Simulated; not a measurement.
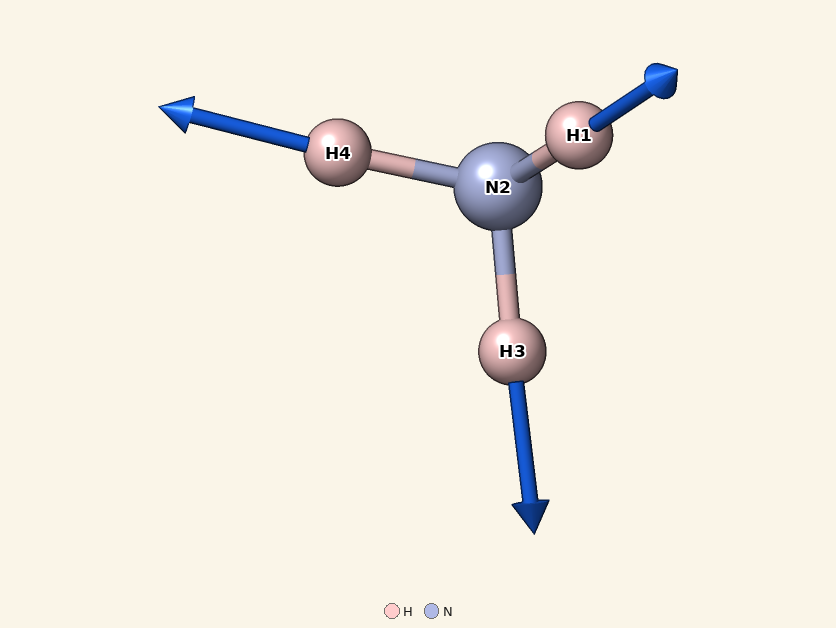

The arrows show one normal mode. Harmonic vibrations computed with RKS PBE0-D4/def2-TZVP at a stationary point of the same level.

What kind of motion is it?

Mostly in-phase stretching of 3 N–H bonds.

At what wavenumber does it lie?

3503 cm⁻¹; it is mode 4 of 6 counted from the lowest.

The PBE0-D4/def2-TZVP vibrational analysis behind this (4 atoms in its input) took 4.4 s of wall time on 4 threads of Intel Xeon at 2.5 GHz. The host was shared, and the program was a development build.
